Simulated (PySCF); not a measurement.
# B₂FH₃O: spin-spin couplings and electronic excitations at several levels of theory

How much do the spin-spin couplings and electronic excitations of B₂FH₃O (`BOBF`) depend on the level of theory, and what does each level cost?

Computed with PySCF 2.14.0, with density-fitted response routines of our own, on a single molecule in the gas phase. Atoms count from 0, in the outputs and in this text.

### Step 1. The molecule as given

7 atoms, charge 0, multiplicity 1; geometry from: GFN2-xTB. The atoms were then displaced at random by about 0.01 Å, so the start is not that level's minimum.

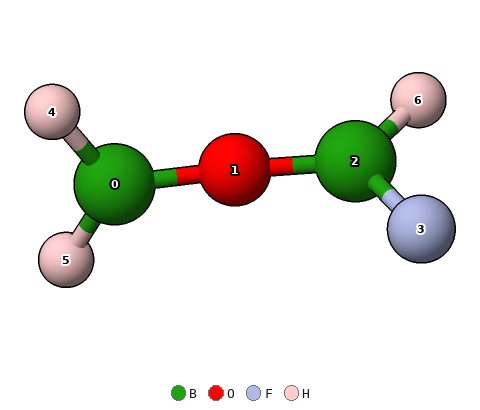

The starting geometry (boron green, oxygen red, fluorine light blue, hydrogen pink), atoms numbered.

### Step 2. Geometry optimisation at PBE0-D3(BJ)/def2-SVP

The job: settings as JSON, then the geometry in Å.

```
{"job": {"xc": "PBE0", "basis": "def2-SVP", "d3": "d3bj", "grid": 1, "shake": 0.01, "kind": "geom"}, "charge": 0, "multiplicity": 1}
B     -1.215750    -0.430880     0.220440
O     -0.038910     0.007930    -0.062950
B      1.162580     0.407930    -0.281650
F      2.108680     0.285500     0.712300
H     -2.018970     0.342730     0.662800
H     -1.527470    -1.519060    -0.016900
H      1.563800     0.876760    -1.283980
```

Launch:

```
$ OMP_NUM_THREADS=1 python probes_run.py task.json out
```

The driver reads the jobs from task.json and runs them one after another.

Log:

```text
step   0  E = -226.26671347  max force = 0.068721
step   1  E = -226.27354869  max force = 0.019833
step   2  E = -226.27180271  max force = 0.022917
step   3  E = -226.27498141  max force = 0.007592
step   4  E = -226.27525798  max force = 0.006043
step   5  E = -226.27550068  max force = 0.000674
step   6  E = -226.27552552  max force = 0.000581
step   7  E = -226.27557359  max force = 0.000559
step   8  E = -226.27557815  max force = 0.000707
step   9  E = -226.27559491  max force = 0.000761
step  10  E = -226.27532379  max force = 0.004440
step  11  E = -226.27562180  max force = 0.002676
step  12  E = -226.27564837  max force = 0.001930
step  13  E = -226.27570765  max force = 0.000862
step  14  E = -226.27571025  max force = 0.000449
optimisation converged
```

Run time: 33 s. Hardware: 1 thread of Arm Neoverse N1, shared host; peak memory 0.31 GiB.

Step by step: (the energy doesn't fall at every step)

```
step  energy from step 0 (eV)  largest force component (eV/Å)
   0                   0.0000                          3.5338
   1                  -0.1860                          1.0199
   2                  -0.1385                          1.1784
   3                  -0.2250                          0.3904
   4                  -0.2325                          0.3107
   5                  -0.2391                          0.0347
   6                  -0.2398                          0.0299
   7                  -0.2411                          0.0287
   8                  -0.2412                          0.0364
   9                  -0.2417                          0.0391
  10                  -0.2343                          0.2283
  11                  -0.2424                          0.1376
  12                  -0.2431                          0.0992
  13                  -0.2447                          0.0443
  14                  -0.2448                          0.0231
```

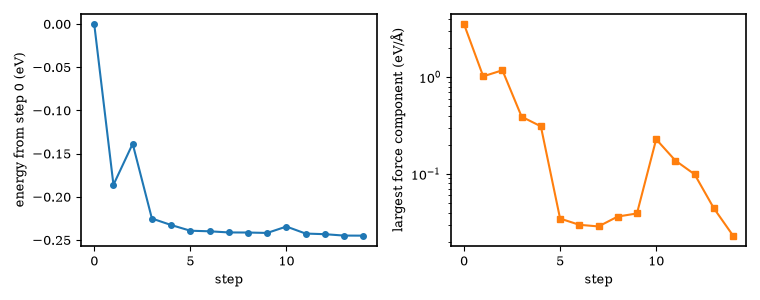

Energy and largest force along the relaxation.

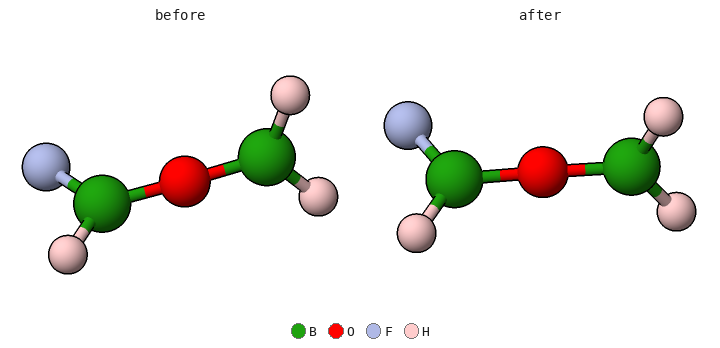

Before and after, at one scale.

Distances of close pairs at the start and the end, largest changes first:

```
 bond  before (Å)  after (Å)  change (Å)
B2–F3       1.378      1.324      -0.054
B0–H5       1.157      1.209      +0.053
B0–O1       1.288      1.338      +0.050
O1–B2       1.285      1.334      +0.049
B2–H6       1.177      1.204      +0.027
B0–H4       1.200      1.210      +0.010
```

The final coordinates are the input of the step that follows.

```
                         at the end point                 value
  point group (found at 0.08 Å tolerance)                    Cs
rotational constants (GHz, main isotopes)  42.055, 4.361, 4.097
                        dipole moment (D)                  0.81
```

### Step 3. Indirect couplings: B3LYP/def2-TZVP

The job: settings as JSON, then the geometry in Å.

```
{"job": {"kind": "j", "xc": "B3LYP", "basis": "def2-TZVP"}, "charge": 0, "multiplicity": 1}
B     -1.243879    -0.519142    -0.036612
O      0.002856    -0.036183     0.008161
B      1.224340     0.500195    -0.008412
F      1.917058     0.546169     1.118433
H     -2.165943     0.236089     0.169253
H     -1.401047    -1.693517    -0.279275
H      1.702078     0.935705    -1.024061
```

Method: B3LYP/def2-TZVP indirect spin-spin coupling, non-relativistic, gas phase.

Log:

```text
coarse grid: 6208 points
cycle   1  E = -226.7039974183  dE =  3.480e-01  |g| = 7.985e-01  |ddm| = 2.625e+00
cycle   2  E = -226.4859693969  dE =  2.180e-01  |g| = 1.378e+00  |ddm| = 1.240e+00
cycle   3  E = -226.8039318410  dE = -3.180e-01  |g| = 1.094e-01  |ddm| = 8.874e-01
cycle   4  E = -226.8053548666  dE = -1.423e-03  |g| = 7.370e-02  |ddm| = 9.283e-02
cycle   5  E = -226.8061341457  dE = -7.793e-04  |g| = 5.765e-03  |ddm| = 4.459e-02
cycle   6  E = -226.8061411307  dE = -6.985e-06  |g| = 2.133e-03  |ddm| = 8.239e-03
final grid: 61344 points
cycle   7  E = -226.8070096335  dE = -9.690e-05  |g| = 4.175e-03  |ddm| = 7.774e-02
cycle   8  E = -226.8070071169  dE =  2.517e-06  |g| = 5.843e-03  |ddm| = 9.577e-03
cycle   9  E = -226.8070121758  dE = -5.059e-06  |g| = 8.115e-04  |ddm| = 4.731e-03
cycle  10  E = -226.8070122736  dE = -9.787e-08  |g| = 3.288e-04  |ddm| = 5.682e-04
cycle  11  E = -226.8070122933  dE = -1.962e-08  |g| = 1.056e-04  |ddm| = 2.408e-04
cycle  12  E = -226.8070122950  dE = -1.765e-09  |g| = 1.510e-05  |ddm| = 5.191e-05
cycle  13  E = -226.8070122951  dE = -4.718e-11  |g| = 2.340e-06  |ddm| = 1.253e-05
converged SCF energy = -226.8070122951

Indirect spin-spin couplings (Hz)
  i      j    bonds     total        FC       PSO       DSO        SD
  0 B    1 O    1    -26.045   -31.474     5.735    -0.089    -0.217
  0 B    2 B    2      8.963     9.049     0.160    -0.348     0.103
  0 B    3 F    3     -1.406     0.045    -0.900    -0.543    -0.008
  0 B    4 H    1    154.442   154.463    -1.029     0.608     0.400
  0 B    5 H    1    154.557   154.576    -1.027     0.606     0.401
  0 B    6 H    3      1.080     1.200     0.462    -0.595     0.012
  1 O    2 B    1    -38.287   -41.826     4.165    -0.153    -0.473
  1 O    3 F    2     10.984    -9.917    22.648     0.110    -1.857
  1 O    4 H    2     -6.515    -7.270     0.737     0.135    -0.116
  1 O    5 H    2     -7.158    -7.916     0.744     0.133    -0.120
  1 O    6 H    2    -19.371   -19.780     0.356     0.131    -0.078
  2 B    3 F    1   -142.240   -95.658   -46.167     0.645    -1.060
  2 B    4 H    3      0.663     0.706     0.432    -0.498     0.023
  2 B    5 H    3      0.965     1.014     0.451    -0.521     0.021
  2 B    6 H    1    197.415   196.927    -1.161     1.237     0.412
  3 F    6 H    2    101.958   106.204    -3.049    -1.497     0.300
  4 H    5 H    2     19.282    19.652     1.457    -2.043     0.217
  4 H    6 H    4     -1.296    -1.076     0.857    -1.082     0.004
  5 H    6 H    4     -1.283    -1.058     0.876    -1.105     0.004
```

Wall time 18 s (1 thread of Arm Neoverse N1, shared host); peak memory 0.53 GiB.

This basis has no tight s functions, so the Fermi-contact terms are rough.

Couplings of 1 Hz or more, nine at most for each number of bonds, with means over like pairs (isotopes 11B, 19F, 1H, 17O):

```
 pair  bonds  J (Hz)  Fermi contact (Hz)
B2–H6      1   197.4               196.9
B0–H4      1   154.5               154.5
B2–F3      1  -142.2               -95.7
O1–B2      1   -38.3               -41.8
B0–O1      1   -26.0               -31.5
F3–H6      2   102.0               106.2
O1–H6      2   -19.4               -19.8
H4–H5      2    19.3                19.7
O1–F3      2    11.0                -9.9
B0–B2      2     9.0                 9.0
O1–H4      2    -6.8                -7.6
B0–F3      3    -1.4                 0.0
B0–H6      3     1.1                 1.2
H4–H6      4    -1.3                -1.1
```

Quadrupole couplings from the field gradients of the same density:

```
atom  isotope  eQq/h (MHz)     η
  O1      17O       -4.905  0.34
  B0      11B        4.554  0.47
  B2      11B        3.315  0.58
```

### Step 4. J couplings: B3LYP/cc-pVTZ

Settings changed since step 3:

```diff
@@ -1,2 +1,2 @@
-{"job": {"kind": "j", "xc": "B3LYP", "basis": "def2-TZVP"}, "charge": 0, "multiplicity": 1}
+{"job": {"kind": "j", "xc": "B3LYP", "basis": "cc-pVTZ"}, "charge": 0, "multiplicity": 1}
 B     -1.243879    -0.519142    -0.036612
```

Method: B3LYP/cc-pVTZ indirect spin-spin coupling, non-relativistic, gas phase.

Log:

```text
coarse grid: 6208 points
cycle   1  E = -226.7002561931  dE =  3.447e-01  |g| = 7.992e-01  |ddm| = 5.569e+00
cycle   2  E = -226.4870399873  dE =  2.132e-01  |g| = 1.373e+00  |ddm| = 2.249e+00
cycle   3  E = -226.7992211073  dE = -3.122e-01  |g| = 1.116e-01  |ddm| = 1.412e+00
cycle   4  E = -226.8007720939  dE = -1.551e-03  |g| = 7.108e-02  |ddm| = 1.749e-01
cycle   5  E = -226.8014799804  dE = -7.079e-04  |g| = 5.650e-03  |ddm| = 7.144e-02
cycle   6  E = -226.8014866144  dE = -6.634e-06  |g| = 2.149e-03  |ddm| = 1.363e-02
final grid: 61344 points
cycle   7  E = -226.7982979637  dE = -1.002e-04  |g| = 3.485e-03  |ddm| = 6.080e-02
cycle   8  E = -226.7982968843  dE =  1.079e-06  |g| = 4.352e-03  |ddm| = 9.438e-03
cycle   9  E = -226.7982998079  dE = -2.924e-06  |g| = 8.459e-04  |ddm| = 5.415e-03
cycle  10  E = -226.7982999051  dE = -9.726e-08  |g| = 3.152e-04  |ddm| = 1.281e-03
cycle  11  E = -226.7982999243  dE = -1.911e-08  |g| = 8.707e-05  |ddm| = 4.685e-04
cycle  12  E = -226.7982999254  dE = -1.113e-09  |g| = 1.566e-05  |ddm| = 1.075e-04
cycle  13  E = -226.7982999254  dE = -4.547e-11  |g| = 1.985e-06  |ddm| = 2.407e-05
converged SCF energy = -226.7982999254

Indirect spin-spin couplings (Hz)
  i      j    bonds     total        FC       PSO       DSO        SD
  0 B    1 O    1    -28.121   -33.672     5.876    -0.090    -0.235
  0 B    2 B    2      3.670     3.721     0.195    -0.347     0.101
  0 B    3 F    3     -2.436    -0.958    -0.932    -0.542    -0.004
  0 B    4 H    1    150.459   150.204    -0.958     0.586     0.627
  0 B    5 H    1    150.647   150.390    -0.955     0.584     0.628
  0 B    6 H    3      0.848     0.935     0.491    -0.595     0.017
  1 O    2 B    1    -40.017   -43.689     4.309    -0.154    -0.483
  1 O    3 F    2      8.956   -11.703    22.420     0.110    -1.871
  1 O    4 H    2     -4.693    -5.444     0.736     0.136    -0.122
  1 O    5 H    2     -5.254    -6.006     0.743     0.135    -0.125
  1 O    6 H    2    -16.326   -16.739     0.359     0.132    -0.078
  2 B    3 F    1   -140.488   -92.562   -47.811     0.645    -0.759
  2 B    4 H    3      0.334     0.343     0.462    -0.499     0.027
  2 B    5 H    3      0.665     0.678     0.482    -0.521     0.025
  2 B    6 H    1    190.701   189.983    -1.109     1.209     0.618
  3 F    4 H    4     -0.251     0.659     0.218    -0.985    -0.143
  3 F    5 H    4     -0.218     0.698     0.236    -1.018    -0.135
  3 F    6 H    2     91.026    95.390    -3.119    -1.510     0.264
  4 H    5 H    2     18.864    19.144     1.578    -2.068     0.210
  4 H    6 H    4     -1.242    -1.070     0.910    -1.087     0.005
  5 H    6 H    4     -1.226    -1.050     0.929    -1.110     0.005
```

Run time: 21 s. Hardware: 1 thread of Arm Neoverse N1, shared host; peak memory 0.6 GiB.

This basis has no tight s functions, so the Fermi-contact terms are rough.

Key values: J(B2,H6) 190.7 Hz, J(B0,H4) 150.6 Hz, J(B2,F3) -140.5 Hz (means over like pairs).

### Step 5. Spin-spin couplings: B3LYP/6-31G*

Settings changed since step 4:

```diff
@@ -1,2 +1,2 @@
-{"job": {"kind": "j", "xc": "B3LYP", "basis": "cc-pVTZ"}, "charge": 0, "multiplicity": 1}
+{"job": {"kind": "j", "xc": "B3LYP", "basis": "6-31G*"}, "charge": 0, "multiplicity": 1}
 B     -1.243879    -0.519142    -0.036612
```

Method: B3LYP/6-31G* indirect spin-spin coupling, non-relativistic, gas phase.

Log:

```text
coarse grid: 6208 points
cycle   1  E = -226.6181021877  dE =  3.380e-01  |g| = 7.513e-01  |ddm| = 2.387e+00
cycle   2  E = -226.4360626483  dE =  1.820e-01  |g| = 1.252e+00  |ddm| = 1.210e+00
cycle   3  E = -226.7146954790  dE = -2.786e-01  |g| = 1.030e-01  |ddm| = 8.102e-01
cycle   4  E = -226.7162265952  dE = -1.531e-03  |g| = 5.397e-02  |ddm| = 9.472e-02
cycle   5  E = -226.7167004300  dE = -4.738e-04  |g| = 4.171e-03  |ddm| = 3.178e-02
cycle   6  E = -226.7167045265  dE = -4.097e-06  |g| = 1.542e-03  |ddm| = 4.964e-03
final grid: 61344 points
cycle   7  E = -226.7015380051  dE = -1.871e-05  |g| = 1.571e-03  |ddm| = 1.350e-02
cycle   8  E = -226.7015380934  dE = -8.833e-08  |g| = 1.609e-03  |ddm| = 2.867e-03
cycle   9  E = -226.7015386306  dE = -5.371e-07  |g| = 3.837e-04  |ddm| = 1.312e-03
cycle  10  E = -226.7015386566  dE = -2.607e-08  |g| = 1.197e-04  |ddm| = 3.326e-04
cycle  11  E = -226.7015386593  dE = -2.685e-09  |g| = 2.186e-05  |ddm| = 7.931e-05
cycle  12  E = -226.7015386594  dE = -1.036e-10  |g| = 9.886e-06  |ddm| = 2.136e-05
converged SCF energy = -226.7015386594

Indirect spin-spin couplings (Hz)
  i      j    bonds     total        FC       PSO       DSO        SD
  0 B    1 O    1    -31.320   -36.087     5.054    -0.094    -0.193
  0 B    2 B    2      3.296     3.460     0.114    -0.346     0.068
  0 B    3 F    3     -0.504     1.116    -1.058    -0.532    -0.031
  0 B    4 H    1    166.542   166.510    -1.083     0.653     0.462
  0 B    5 H    1    166.698   166.664    -1.081     0.652     0.463
  0 B    6 H    3      1.571     1.821     0.323    -0.589     0.017
  1 O    2 B    1    -39.885   -43.043     3.693    -0.158    -0.377
  1 O    3 F    2      1.080   -17.980    20.640     0.096    -1.676
  1 O    4 H    2     -4.278    -5.078     0.751     0.128    -0.079
  1 O    5 H    2     -4.763    -5.564     0.756     0.127    -0.082
  1 O    6 H    2    -15.721   -16.161     0.360     0.124    -0.043
  2 B    3 F    1    -51.830   -11.535   -39.852     0.774    -1.217
  2 B    4 H    3      1.353     1.522     0.301    -0.493     0.023
  2 B    5 H    3      1.579     1.755     0.317    -0.516     0.022
  2 B    6 H    1    207.925   207.269    -1.077     1.285     0.448
  3 F    4 H    4      0.318     1.570    -0.180    -0.956    -0.117
  3 F    5 H    4      0.301     1.569    -0.168    -0.989    -0.111
  3 F    6 H    2     85.508    90.254    -3.691    -1.360     0.305
  4 H    5 H    2     17.257    18.197     0.905    -1.973     0.128
  4 H    6 H    4     -1.653    -1.177     0.592    -1.068    -0.000
  5 H    6 H    4     -1.636    -1.153     0.608    -1.091     0.000
```

Run time: 7.3 s. Hardware: 1 thread of Arm Neoverse N1, shared host; peak memory 0.42 GiB.

This basis has no tight s functions, so the Fermi-contact terms are rough.

In short: J(B2,H6) 207.9 Hz, J(B0,H4) 166.6 Hz, J(F3,H6) 85.5 Hz (means over like pairs).

### Step 6. Ultraviolet spectrum: HF/def2-SVPD

Settings changed since step 5:

```diff
@@ -1,2 +1,2 @@
-{"job": {"kind": "j", "xc": "B3LYP", "basis": "6-31G*"}, "charge": 0, "multiplicity": 1}
+{"job": {"kind": "uv", "xc": "HF", "basis": "def2-SVPD", "ip": true}, "charge": 0, "multiplicity": 1}
 B     -1.243879    -0.519142    -0.036612
```

Method: TDDFT HF/def2-SVPD, vertical, gas phase, core orbitals frozen in the response.

Log:

```text
final grid: 61344 points
cycle   1  E = -225.3066020518  dE =  4.166e-01  |g| = 5.860e-01  |ddm| = 3.034e+00
cycle   2  E = -225.3727682841  dE = -6.617e-02  |g| = 3.037e-01  |ddm| = 1.247e+00
cycle   3  E = -225.3887310756  dE = -1.596e-02  |g| = 5.507e-02  |ddm| = 3.042e-01
cycle   4  E = -225.3896442906  dE = -9.132e-04  |g| = 8.639e-03  |ddm| = 1.154e-01
cycle   5  E = -225.3896711993  dE = -2.691e-05  |g| = 2.986e-03  |ddm| = 2.723e-02
cycle   6  E = -225.3896734610  dE = -2.262e-06  |g| = 1.019e-03  |ddm| = 5.386e-03
cycle   7  E = -225.3896737760  dE = -3.151e-07  |g| = 1.646e-04  |ddm| = 2.496e-03
cycle   8  E = -225.3896737908  dE = -1.476e-08  |g| = 4.415e-05  |ddm| = 3.970e-04
cycle   9  E = -225.3896737918  dE = -9.901e-10  |g| = 1.048e-05  |ddm| = 1.337e-04
converged SCF energy = -225.3896737918

Static polarisability (au): isotropic 30.332, principal 26.107 27.135 37.755

Singlet excitations
state   eV       nm        f      main configurations
  1   6.8932    179.9   0.00002   H->L+1 0.59, H->L+2 0.13, H->L 0.09
  2   9.6289    128.8   0.10730   H->L 0.61, H->L+1 0.13
  3   9.6493    128.5   0.01894   H-1->L+3 0.63, H-1->L+11 0.10, H-1->L+7 0.10
  4  10.0693    123.1   0.36042   H->L+3 0.68
  5  10.4510    118.6   0.02356   H->L+2 0.42, H->L+5 0.33, H->L+4 0.08
  6  10.7691    115.1   0.05164   H-1->L+1 0.40, H-1->L 0.21, H->L+3 0.15
  7  11.2766    109.9   0.12766   H-3->L+1 0.33, H-2->L+1 0.22
  8  11.3486    109.3   0.01144   H-4->L+1 0.40, H-4->L+2 0.10
  9  11.5877    107.0   0.00940   H-1->L 0.52, H-1->L+2 0.20
 10  11.6628    106.3   0.01310   H-2->L+3 0.58, H-2->L+11 0.09

Triplet excitations (Tamm-Dancoff, eV): 6.0369 8.2681 8.9232 9.0461
Vertical ionisation energy (delta-SCF) = 11.3496 eV
```

It took 4.7 s on 1 thread of Arm Neoverse N1, shared host; peak memory 0.42 GiB.

Frontier orbitals and where they lie:

```
orbital      eV                      atoms
 HOMO−3  -16.94  B0 32 %, H5 22 %, O1 20 %
 HOMO−2  -16.21  O1 42 %, F3 24 %, B0 13 %
 HOMO−1  -14.23  O1 31 %, B2 28 %, H6 27 %
   HOMO  -12.52  B0 33 %, O1 26 %, H4 19 %
   LUMO    1.88   B0 45 %, B2 39 %, O1 4 %
 LUMO+1    2.26  B0 46 %, O1 26 %, H4 11 %
 LUMO+2    2.52   B2 42 %, B0 30 %, O1 8 %
```

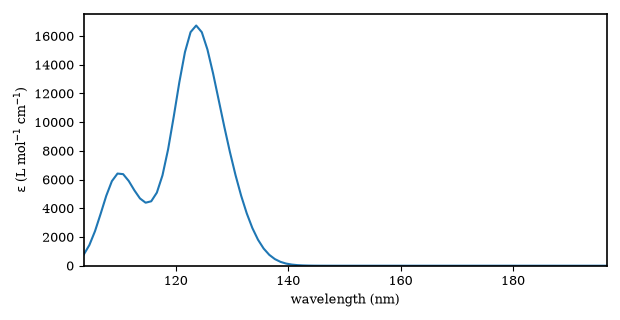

Absorption spectrum: each of the 10 states is a Gaussian band of 0.4 eV half-width at 1/e. Beyond the last state computed it falls off for lack of states.

Further results of this job:

```
           property  computed
  dipole moment (D)      1.20
polarisability (Å³)      4.49
 HOMO–LUMO gap (eV)     14.40
      −ε(HOMO) (eV)     12.52
```

### Step 7. TDDFT and polarisability: LDA/def2-SVPD

Settings changed since step 6:

```diff
@@ -1,2 +1,2 @@
-{"job": {"kind": "uv", "xc": "HF", "basis": "def2-SVPD", "ip": true}, "charge": 0, "multiplicity": 1}
+{"job": {"kind": "uv", "xc": "LDA", "basis": "def2-SVPD", "ip": true}, "charge": 0, "multiplicity": 1}
 B     -1.243879    -0.519142    -0.036612
```

Method: TDDFT LDA/def2-SVPD, vertical, gas phase, core orbitals frozen in the response.

Log:

```text
coarse grid: 6208 points
cycle   1  E = -224.6630061596  dE =  2.881e-01  |g| = 6.927e-01  |ddm| = 3.728e+00
cycle   2  E = -224.2272972160  dE =  4.357e-01  |g| = 1.645e+00  |ddm| = 1.625e+00
cycle   3  E = -224.7444203918  dE = -5.171e-01  |g| = 1.956e-01  |ddm| = 1.130e+00
cycle   4  E = -224.7504468478  dE = -6.026e-03  |g| = 9.663e-02  |ddm| = 2.415e-01
cycle   5  E = -224.7519180364  dE = -1.471e-03  |g| = 1.523e-02  |ddm| = 9.309e-02
cycle   6  E = -224.7519739968  dE = -5.596e-05  |g| = 5.668e-03  |ddm| = 3.252e-02
cycle   7  E = -224.7519832502  dE = -9.253e-06  |g| = 9.475e-04  |ddm| = 9.680e-03
final grid: 61344 points
cycle   8  E = -224.7867137119  dE = -4.006e-05  |g| = 3.634e-03  |ddm| = 7.045e-02
cycle   9  E = -224.7867072475  dE =  6.464e-06  |g| = 7.289e-03  |ddm| = 9.755e-03
cycle  10  E = -224.7867159231  dE = -8.676e-06  |g| = 6.531e-04  |ddm| = 5.678e-03
cycle  11  E = -224.7867159789  dE = -5.585e-08  |g| = 4.347e-04  |ddm| = 1.064e-03
cycle  12  E = -224.7867160129  dE = -3.400e-08  |g| = 6.657e-05  |ddm| = 3.066e-04
cycle  13  E = -224.7867160139  dE = -1.016e-09  |g| = 1.756e-05  |ddm| = 1.077e-04
cycle  14  E = -224.7867160140  dE = -8.936e-11  |g| = 1.316e-06  |ddm| = 3.090e-05
converged SCF energy = -224.7867160140

Static polarisability (au): isotropic 37.784, principal 30.754 31.103 51.497

Singlet excitations
state   eV       nm        f      main configurations
  1   5.4479    227.6   0.00004   H->L 1.00
  2   6.5941    188.0   0.02991   H->L+1 0.59, H-1->L 0.39
  3   6.7466    183.8   0.18617   H-1->L 0.56, H->L+1 0.38
  4   7.6909    161.2   0.01921   H->L+2 0.99
  5   7.8104    158.7   0.02236   H-1->L+1 0.97
  6   8.2724    149.9   0.17816   H-2->L 0.86
  7   8.4175    147.3   0.05031   H->L+3 1.00
  8   8.5051    145.8   0.00041   H-3->L 0.98
  9   8.6729    143.0   0.00002   H-2->L+1 0.99
 10   8.9146    139.1   0.00156   H->L+4 0.96

Triplet excitations (Tamm-Dancoff, eV): 4.9831 5.9560 6.3005 7.0616
Vertical ionisation energy (delta-SCF) = 11.2837 eV
Vertical electron affinity (delta-SCF) = -0.5019 eV
```

Wall time 20 s (1 thread of Arm Neoverse N1, shared host); peak memory 0.42 GiB.

Key values: HOMO -7.60 eV, LUMO -2.36 eV; lowest singlet 5.45 eV.

[end of part 1 of 2]
